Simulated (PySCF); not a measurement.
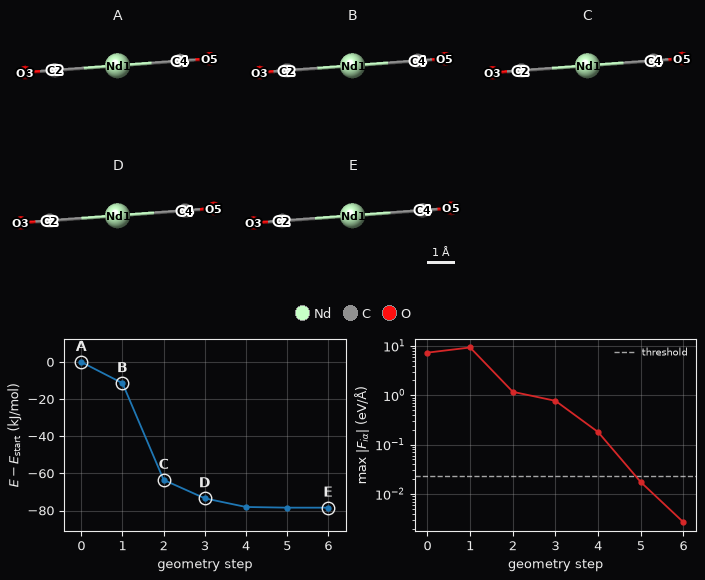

Frames of a relaxation of NdC2O2 (charge +3), marked on the history of the run. A ball-and-stick model, seen from a free direction.

Theory: RKS PBE0, Nd lcecp-1-SVP with ECP49, C def2-SVP, O def2-SVP; non-relativistic Hamiltonian with scalar-relativistic core potentials; density fitting in PySCF 2.14.0. Set-up: symmetry kept (D∞h).

Q: What happens along the run?

A: The largest moves after the best rigid fit, 0.29 Å, are those of C2 and C4. Largest moves by element: C 0.29 Å, O 0.25 Å. Nd stays in place. Near-neighbour distances that change, for instance: Nd1–C2 2.431 → 2.720 Å, C2–O3 1.150 → 1.112 Å. Over 6 geometry steps the energy falls by 78.5 kJ/mol. The largest force component goes from 7.3 to 0.0027 eV/Å. From step 0 to 1: C atoms move most (0.10 Å), energy −11.4 kJ/mol. From step 1 to 2: O atoms move most (0.08 Å), energy −52.1 kJ/mol. From step 2 to 3: C and O atoms move most (0.06 Å), energy −9.92 kJ/mol. From step 3 to 6: C and O atoms move most (0.09 Å), energy −5.02 kJ/mol.

```
step  E − E(0), kJ/mol  largest force component, eV/Å
   0              0.00                         7.3006
   1            -11.40                         9.2831
   2            -63.51                         1.1748
   3            -73.43                         0.7712
   4            -78.08                         0.1797
   5            -78.45                         0.0174
   6            -78.46                         0.0027
```

The PySCF run behind this (5 atoms in its input) took 19 s of wall time on 2 threads of Arm Neoverse V1. The host was shared with other jobs, which can slow a run.
